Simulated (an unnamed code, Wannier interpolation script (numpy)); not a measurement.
# 2H TaS2 monolayer: intrinsic spin Hall effect

How well does 2H TaS2 monolayer turn a charge current into a spin current?

Method: PBE, plane waves, spinors with spin–orbit coupling; Wannier interpolation on the unnamed code's states.

## (1) Set-up

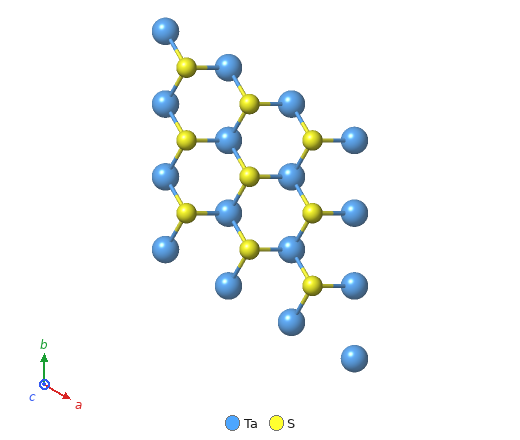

Start, viewed from above; tantalum blue, sulfur yellow. 3×3×1 cells are drawn. Bonds to atoms that aren't drawn are left out. Some periodic images of atoms are drawn too.

The cell holds 3 atoms: 1 Ta and 2 S. Cell: a = 3.503 Å, b = 3.503 Å, c = 16.560 Å, α = 90.0°, β = 90.0°, γ = 120.0°. own sheet built from covalent radii, 13 A of vacuum; start for a relaxation. Vacuum lies along c.

 

## (2) Coarse relaxation

The built sheet is only a guess, so atoms and in-plane cell are relaxed first, cheaply: no spin–orbit coupling and a coarse mesh. The height of the cell is held.

Input file input.yaml:

```yaml
crystal:
  lattice:
    - [3.5035, 0.0, 0.0]
    - [-1.75175, 3.03412, 0.0]
    - [0.0, 0.0, 16.56]
  atoms:
    - { symbol: Ta, position: [0.0, 0.0, 0.5] }
    - { symbol: S, position: [0.33333333, 0.66666667, 0.60754085] }
    - { symbol: S, position: [0.33333333, 0.66666667, 0.39245915] }
kpoints:
  mp_grid: { grid: [6, 6, 1] }
scf:
  occupations: { method: fermi_dirac, width: 0.05 }
  max_iter: 100
hamiltonian:
  xc: pbe
relax:
  adjacent_minimum: "off"
  f_tol: 0.05
  max_steps: 40
  cell: { fix: [c, alpha, beta] }
```

Launch:

```sh
dft run input.yaml --threads 4 --pin off --max-ram 10240MiB --backend cpu --events-out ev --progress --plain --runs-dir out
```

Numbers of over 12 decimals in the logs are rounded to 6 here.

What it wrote:

```text
Engine: dft, x86_64-unknown-linux-gnu
Pseudopotentials: kind: paw
Pseudopotential: Ta, paw, valence charge 13, recommended cutoff 420 eV (normal), Ta.paw
Pseudopotential: S, paw, valence charge 6, recommended cutoff 420 eV (normal), S.paw
Functional definition: PBE
  parameter kappa = 0.804
  parameter beta = 0.066725
  exchange = pbe_x(kappa = kappa, mu = beta*pi^2/3)
[...]
F+E_penalty+E_count = -11739.56068609 eV   max|allowed force component| = 3.326e-3 eV/Å   (the final SCF, on the basis selected at the relaxed cell)
  cell:  # Å, volume = 159.7869 Å³
    - [3.337914, 0.0, 0]
    - [-1.668957, 2.890718, 0]
    - [0, 0, 16.56]
  atoms:
    - { symbol: Ta, position: [3.7007434429898756e-17, 3.2895496857430804e-17, 0.5] }
    - { symbol: S, position: [0.333333, 0.666667, 0.594588] }
    - { symbol: S, position: [0.333333, 0.666667, 0.405412] }
[key lines of the parts left out:]
SCF converged after 6 iterations
Free energy (F): -11739.560686 eV
Fermi energy:    -0.257998 eV
P = ⅓ Tr σ = -0.0055 GPa (-0.055 kbar)
```

Run time: 6.7 s. Hardware: 4 threads of Intel Xeon Platinum 8488C (Sapphire Rapids), shared host; peak memory 0.47 GiB; 18 s of CPU time.

Step by step:

| step | energy less that of the first step (eV) | largest force component (eV/Å) | pressure (GPa) | volume (Å³) |
| --- | --- | --- | --- | --- |
| 1 | 0.0000 | 3.2160 | -7.46 | 176.03 |
| 2 | -0.9802 | 0.8321 | -3.29 | 171.76 |
| 3 | -1.1017 | 0.6430 | 2.12 | 155.23 |
| 4 | -1.1383 | 0.2336 | 0.11 | 161.28 |
| 5 | -1.1431 | 0.0758 | -0.07 | 159.51 |
| 6 | -1.1435 | 0.0036 | 0.00 | 159.79 |
| 7* | -1.1429 | 0.0033 | -0.01 | 159.79 |

Relaxation steps marked * repeat the geometry before them on a plane-wave basis chosen anew for their cell, so energy and pressure can jump there.

The run keeps the 12 symmetry operations that it works with, so distortions that break them were not tested.

| cell as run | before | after | change |
| --- | --- | --- | --- |
| a (Å) | 3.503 | 3.338 | -4.7 % |
| b (Å) | 3.503 | 3.338 | -4.7 % |

The atoms that moved most (Å, along periodic axes as changes of fractional coordinates times the final cell, across vacuum about the mean position):

| atom | dx | dy | dz | length |
| --- | --- | --- | --- | --- |
| S2 | 0.000 | 0.000 | -0.215 | 0.215 |
| S3 | 0.000 | 0.000 | 0.215 | 0.215 |

The relaxed structure:

```cif
data_structure
_symmetry_space_group_name_H-M 'P 1'
_symmetry_Int_Tables_number 1
_cell_length_a 3.3379
_cell_length_b 3.3379
_cell_length_c 16.5600
_cell_angle_alpha 90.000
_cell_angle_beta 90.000
_cell_angle_gamma 120.000
_cell_volume 159.79
loop_
_atom_site_label
_atom_site_type_symbol
_atom_site_fract_x
_atom_site_fract_y
_atom_site_fract_z
_atom_site_occupancy
Ta1 Ta 0.00000 0.00000 0.50000 1
S2 S 0.33333 0.66667 0.59459 1
S3 S 0.33333 0.66667 0.40541 1
```

## (3) Relaxation

A finer mesh and a tighter force limit carry the relaxation on; a new start also renews the basis for the changed cell.

Input file input.yaml:

```yaml
crystal:
  lattice:
    - [3.3379137602, 0.0, 0.0]
    - [-1.6689568801, 2.890718112, 0.0]
    - [0.0, 0.0, 16.56]
  atoms:
    - { symbol: Ta, position: [0.0, 0.0, 0.5] }
    - { symbol: S, position: [0.3333333333, 0.6666666667, 0.594587611] }
    - { symbol: S, position: [0.3333333333, 0.6666666667, 0.405412389] }
kpoints:
  mp_grid: { grid: [8, 8, 1] }
scf:
  occupations: { method: fermi_dirac, width: 0.05 }
  max_iter: 100
hamiltonian:
  xc: pbe
relax:
  adjacent_minimum: "off"
  f_tol: 0.01
  max_steps: 60
  cell: { fix: [c, alpha, beta] }
```

What it wrote:

```text
[...]
Crystal: 3 atoms, lattice volume = 159.787 Å³
Basis set: ecut = 420 eV, 3163 PW (Γ), exchange–correlation on 48×48×240 points (8 copies of the dense FFT grid, shifted against one another)
Bands: 17, of which v1, the nominal top of the filled ones, is band 13 counted from 1 (12 counted from 0)
Symmetry: 12 space group operations
[...]
k-points: 10 of 64 (time reversal used)
[...]
P = ⅓ Tr σ = 0.0005 GPa (0.005 kbar)
--- Relaxed structure (3 steps of the walk, 2 accepted, 1 SCFs on fresh bases) ---
[...]
cell:  # Å, volume = 160.2844 Å³
    - [3.343106, 2.8824196013821514e-19, 0]
    - [-1.671553, 2.895215, 0]
    - [0, 0, 16.56]
  atoms:
    - { symbol: Ta, position: [0, -2.8783559898885975e-17, 0.5] }
    - { symbol: S, position: [0.333333, 0.666667, 0.594297] }
    - { symbol: S, position: [0.333333, 0.666667, 0.405703] }
[key lines of the parts left out:]
SCF converged after 4 iterations
Free energy (F): -11739.559623 eV
Fermi energy:    -0.282651 eV
```

Run time: 3 s. Hardware: 4 threads; peak memory 0.46 GiB; 9.8 s of CPU time.

The steps of the relaxation:

| step | energy less that of the first step (eV) | largest force component (eV/Å) | pressure (GPa) | volume (Å³) |
| --- | --- | --- | --- | --- |
| 1 | 0.0000 | 0.0522 | 0.00 | 159.79 |
| 2 | 0.0006 | 0.0893 | 0.02 | 161.01 |
| 3 | -0.0004 | 0.0001 | 0.00 | 160.28 |
| 4* | -0.0004 | 0.0001 | 0.00 | 160.28 |

Relaxation steps marked * repeat the geometry before them on a plane-wave basis chosen anew for their cell, so energy and pressure can jump there. Relaxation step 2 was tried and not accepted.

The run keeps the 12 symmetry operations that it works with, so distortions that break them were not tested.

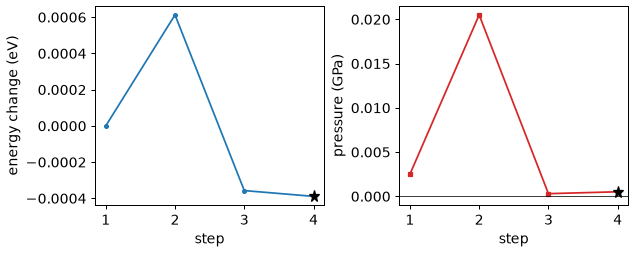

Energy and pressure along the relaxation. Stars mark steps on a basis chosen anew.

| cell as run | before | after | change |
| --- | --- | --- | --- |
| a (Å) | 3.338 | 3.343 | +0.2 % |
| b (Å) | 3.338 | 3.343 | +0.2 % |

The relaxed structure:

```xyz
3
Lattice="3.3431 0.0000 0.0000 -1.6716 2.8952 0.0000 0.0000 0.0000 16.5600" Properties=species:S:1:pos:R:3
Ta    0.0000    0.0000    8.2800
S     0.0000    1.9301    9.8416
S     0.0000    1.9301    6.7184
```

## (4) SCF on spinors

A spin Hall current needs spin–orbit coupling here, so the states are spinors from the start. The run fixes the density and the energy scale for the windows of the Wannier step. A path through the zone is solved too, as a test for the model.

Input file input.yaml:

```yaml
crystal:
  lattice:
    - [3.3431062658, 0.0, 0.0]
    - [-1.6715531329, 2.8952149537, 0.0]
    - [0.0, 0.0, 16.56]
  atoms:
    - { symbol: Ta, position: [0.0, 0.0, 0.5] }
    - { symbol: S, position: [0.3333333333, 0.6666666667, 0.5942972427] }
    - { symbol: S, position: [0.3333333333, 0.6666666667, 0.4057027573] }
kpoints:
  mp_grid: { grid: [7, 7, 1] }
  band_path:
    path:
      - [0.0, 0.0, 0.0]
      - [0.5, 0.0, 0.0]
      - [0.3333333333, 0.3333333333, 0.0]
      - [0.0, 0.0, 0.0]
    npoints: 15
scf:
  occupations: { method: fermi_dirac, width: 0.05 }
  n_extra_bands: 13
  max_iter: 120
  lower_state_search: light
hamiltonian:
  xc: pbe
magnetization:
  noncollinear: true
  spin_orbit: true
output:
  write_bands: true
  eigenvalues: true
checkpoint:
  write: ck
```

What it wrote:

```text
[...]
non-collinear run that drives no moment, with spin-orbit: no starting moment large enough to seed its density (crystal.atoms[].spin), no starting occupations that ask for one, no magnetisation constraint and no magnetic field, so the semilocal B_xc is pinned to zero
Crystal: 3 atoms, lattice volume = 160.284 Å³
Basis set: ecut = 420 eV, 3187 PW (Γ)
Bands: 38, of which v1, the nominal top of the filled ones, is band 25 counted from 1 (24 counted from 0)
Symmetry: 12 space group operations + 12 with time reversal
[...]
k-points: 8 of 49 (time reversal used)
Projection manifold: j_resolved (fully-relativistic pseudo-atomic orbitals)
[...]
SCF iter   1: F=—  HF=-11762.701294 eV  |F-HF|=—  |Δ(HF+E_count)|=         —  Δρ=3.02e-2  dr2=1.97e0  dr2_m=0.00e0 (ungated)  ethr=3.10e-3  |M|=0.00e0 ∫|m|=0.00e0 μB  |m|>n=0.0e0 m-floor=0.0e0 τ_xc=0.0e0  β_m=1.00  ⟨swp⟩=8.2  Hψ=1829  notcnv=0  defer=30
[...]
spin=Noncollinear: LDOS preconditioning applied to the charge; magnetization (m_x, m_y, m_z) channels mix plain (no charge-response kernel on spin).
SCF iter   2: F=—  HF=-11762.345881 eV  |F-HF|=—  |Δ(HF+E_count)|=   3.55e-1  Δρ=1.80e-2  dr2=8.24e-1  dr2_m=0.00e0 (ungated)  ethr=3.10e-3  |M|=0.00e0 ∫|m|=0.00e0 μB  |m|>n=0.0e0 m-floor=0.0e0 τ_xc=0.0e0  β_m=0.84  ⟨swp⟩=4.1  Hψ=861  notcnv=0  defer=36
[...]
SCF iter   8: F=-11762.136535 eV  HF=-11762.136534 eV  |F-HF|=1.54e-7  |Δ(HF+E_count)|=   1.63e-6  Δρ=7.52e-6  dr2=5.66e-8  dr2_m=0.00e0 (ungated)  ethr=4.00e-10  |M|=0.00e0 ∫|m|=0.00e0 μB  |m|>n=0.0e0 m-floor=0.0e0 τ_xc=0.0e0  ⟨swp⟩=15.6  Hψ=1894  notcnv=0
SCF 1 converged in 8 iterations: F = -11762.136535 eV  dr2 = 5.66e-8
[...]
NSCF: frozen V_eff on 46 k-points
SCF converged after 8 iterations
Magnetization: |M| = 0.0000 μB,  M = (+0.0000, +0.0000, +0.0000) μB
Absolute magnetization: 0.0000 μB (∫|m|)
  site 0: m = (+0.0000, +0.0000, +0.0000) μB, |m| = 0.0000 μB  (R = 1.02 Å)
  site 1: m = (+0.0000, +0.0000, +0.0000) μB, |m| = 0.0000 μB  (R = 1.02 Å)
  site 2: m = (+0.0000, +0.0000, +0.0000) μB, |m| = 0.0000 μB  (R = 1.02 Å)
Free energy (F): -11762.136535 eV
[...]
Internal energy: -11762.117545 eV  (E = F + TS)
E sigma→0 (E₀):  -11762.127040 eV
Entropy (-TS):   -0.018990 eV (-6.330 meV/atom)
Fermi energy:    -0.279412 eV
[...]
--- Band table (eV; the first three rows and the last of 8) ---
  k-point 0: bands = [... 21 lower, -1.6868, -1.5423, -1.5423, 0.7590, 0.7590, 2.8525, 2.8525, 2.8674, ... 9 higher]
  k-point 1: bands = [... 21 lower, -2.0163, -1.3528, -1.3528, 0.4238, 0.4238, 2.6297, 2.6297, 2.9298, ... 9 higher]
  k-point 2: bands = [... 21 lower, -2.0015, -1.5947, -1.5947, -0.4427, -0.4427, 2.7335, 2.7335, 2.9894, ... 9 higher]
  k-point 7: bands = [... 21 lower, -3.0320, -1.9332, -1.9032, -0.0244, 0.2607, 2.3662, 2.4481, 3.7766, ... 9 higher]
```

Run time: 10 s. Hardware: 4 threads; peak memory 0.83 GiB; 37 s of CPU time.

Reading the cycles: dr2 is the Hartree energy of the density residual (eV), the measure of convergence; HF is the Harris–Foulkes estimate of the energy, which meets the free energy F at convergence.

Numbers from this step:

- Fermi energy: -0.2794 eV

The run, held to time reversal, converged; its Fermi energy lies at -0.28 eV on this program's zero.

## (5) Topological invariants

The run restarts from the converged density, follows the filled states over planes of the zone, and reads parities where the symmetry of the state allows it.

input.yaml, the sections that differ from step 4:

```yaml
kpoints:
  mp_grid: { grid: [7, 7, 1] }
checkpoint:
  read: ck
output:
  topological_invariants: true
# crystal, scf, hamiltonian, magnetization: as in step 4
```

What it wrote:

```text
[...]
Crystal: 3 atoms, lattice volume = 160.284 Å³
Basis set: ecut = 420 eV, 3187 PW (Γ)
Bands: 38, of which v1, the nominal top of the filled ones, is band 25 counted from 1 (24 counted from 0)
Symmetry: 12 space group operations + 12 with time reversal
[...]
k-points: 8 of 49 (time reversal used)
[...]
smallest gap kept 0 eV, known to 2.6e-4 eV, at k = (0.2857, 0.7143, 0.0000) in reciprocal vectors, cells: 12
  smallest direct gap kept (no minimum is searched for): 0 eV, known to 2.6e-4 eV, at k = (0.0000, 0.2857, 0.0000) in reciprocal vectors
  plane       ν
  k3 = 0      –   in a cell that reaches it, or an image of one, bands 25 and 26 touch: smallest gap kept 0 eV, known to 2.6e-4 eV, at k = (0.0000, 0.2857, 0.0000) in reciprocal vectors
[key lines of the parts left out:]
Converged-ψ floor refinement (derivative, response, wavefunction or occupation consumer): ⟨swp⟩=8.1  Hψ=2533  notcnv=0
SCF converged after 3 iterations
Magnetization: |M| = 0.0000 μB,  M = (+0.0000, +0.0000, +0.0000) μB
Free energy (F): -11762.136535 eV
Fermi energy:    -0.279365 eV
```

Wall time 19 s (4 threads); peak memory 0.86 GiB.

Planes of the zone:

| normal | place | result |
| --- | --- | --- |
| b3 | centre | bands touch or are unresolved |

With an odd number of electrons, Kramers partners tie the last filled band to the next, so the system conducts and no index is defined.

## (6) The Wannier set

Hall sums need up to millions of k-points, far too many to solve directly. Wannier functions carry the Hamiltonian from a coarse mesh to any point. States in the frozen window are kept exactly on the mesh, and the wide outer window gives the s and p orbitals states to project on.

Trial orbitals: Ta 6s, Ta 5d, S 3s and S 3p (28 spinor functions). The windows are counted from the Fermi energy of the run before: outer to 12.3 eV above it, frozen to 3.0 eV.

Changes to input.yaml since step 5:

```diff
@@ -24,2 +24,10 @@
 output:
-  topological_invariants: true
+  wannier:
+    kmesh: [5, 5, 1]
+    projections:
+      - { species: Ta, l: s, shell: 6 }
+      - { species: Ta, l: d, shell: 5 }
+      - { species: S, l: s, shell: 3 }
+      - { species: S, l: p, shell: 3 }
+    seedname: w
+    disentanglement: { window: [-14.43, 12.0], frozen_window: [-14.43, 2.72] }
```

What it wrote:

```text
[...]
Crystal: 3 atoms, lattice volume = 160.284 Å³
Basis set: ecut = 420 eV, 3187 PW (Γ)
Bands: 38, of which v1, the nominal top of the filled ones, is band 25 counted from 1 (24 counted from 0)
Symmetry: 12 space group operations + 12 with time reversal
[...]
k-points: 8 of 49 (time reversal used)
Projection manifold: j_resolved (fully-relativistic pseudo-atomic orbitals)
[...]
SCF iter   3: F=-11762.136535 eV  HF=-11762.136535 eV  |F-HF|=1.54e-9  |Δ(HF+E_count)|=   1.90e-8  Δρ=1.26e-6  dr2=3.39e-9  dr2_m=0.00e0 (ungated)  ethr=4.97e-11  |M|=0.00e0 ∫|m|=0.00e0 μB  |m|>n=0.0e0 m-floor=0.0e0 τ_xc=0.0e0  ⟨swp⟩=2.0  Hψ=923  notcnv=0
SCF 1 converged in 3 iterations: F = -11762.136535 eV  dr2 = 3.39e-9
[...]
WARN: eigensolver did not converge (k=0): 4 band(s) unlocked after 20 sweeps at ethr=1.21e-12 eV (storage-precision floor; scheduled 1.00e-12 eV) (lowest unlocked band 34, counted from 0; max residual 5.20e-2 eV among the unlocked bands, 5.20e-2 eV over every band; other slots of this pass that fall short are told together in one closing line; warning suppressed until the next SCF loop or pass starts)
WARN: eigensolver did not converge in 8 slots of this pass, the one above among them; of largest residual over every band (k=4): 4 band(s) unlocked (lowest unlocked band 34, counted from 0; max residual 8.59e-1 eV among the unlocked bands, 8.59e-1 eV over every band); of lowest unlocked band (k=0): band 34
the Wannier pass solved 8 of the 25 points of its mesh, and has the states at the others by symmetry: states obtained by the crystal's operations at points that were solved too leave a residual of 2.20e-13 eV (read by the count's bands and the next), within 1.11e-5 eV
[...]
SCF converged after 3 iterations
Magnetization: |M| = 0.0000 μB,  M = (+0.0000, +0.0000, +0.0000) μB
Absolute magnetization: 0.0000 μB (∫|m|)
  site 0: m = (+0.0000, +0.0000, +0.0000) μB, |m| = 0.0000 μB  (R = 1.02 Å)
  site 1: m = (+0.0000, +0.0000, +0.0000) μB, |m| = 0.0000 μB  (R = 1.02 Å)
  site 2: m = (+0.0000, +0.0000, +0.0000) μB, |m| = 0.0000 μB  (R = 1.02 Å)
Free energy (F): -11762.136535 eV
[...]
Internal energy: -11762.117545 eV  (E = F + TS)
E sigma→0 (E₀):  -11762.127040 eV
Entropy (-TS):   -0.018989 eV (-6.330 meV/atom)
Fermi energy:    -0.279365 eV
[...]
--- Band table (eV; the first three rows and the last of 8) ---
  k-point 0: bands = [... 21 lower, -1.6868, -1.5422, -1.5422, 0.7591, 0.7591, 2.8525, 2.8525, 2.8674, ... 9 higher]
  k-point 1: bands = [... 21 lower, -2.0162, -1.3528, -1.3528, 0.4239, 0.4239, 2.6298, 2.6298, 2.9299, ... 9 higher]
  k-point 2: bands = [... 21 lower, -2.0014, -1.5947, -1.5947, -0.4427, -0.4427, 2.7336, 2.7336, 2.9894, ... 9 higher]
  k-point 7: bands = [... 21 lower, -3.0320, -1.9331, -1.9031, -0.0244, 0.2608, 2.3663, 2.4481, 3.7767, ... 9 higher]
```

It took 11 s on 4 threads; peak memory 0.78 GiB; 37 s of CPU time.

The run warns that some states missed the solver's threshold; the test on the path below shows whether that reached the model.

The run wrote the overlaps, projections and energies for the next step.

(Part 1 of 2 ends here.)

[Logs and program files are shortened in this print: banners, set-up blocks, solver, clock and traceback lines can be left out without a mark of their own.]

[Logs are printed without paths, hosts, clocks, repeated set-up lines and the standing remarks that a program may print on its own settings, such as how far it seeks lower states.]

[Hosts, paths, dates, database ids (printed as entryN), source tags and the programs' standing remarks are cut or masked in the printed files.]

[Where a cell is said to come from a database of computed structures, the database is the Materials Project.]

[Lattice constants of own cells that a recipe calls measured were typed without a cited source.]
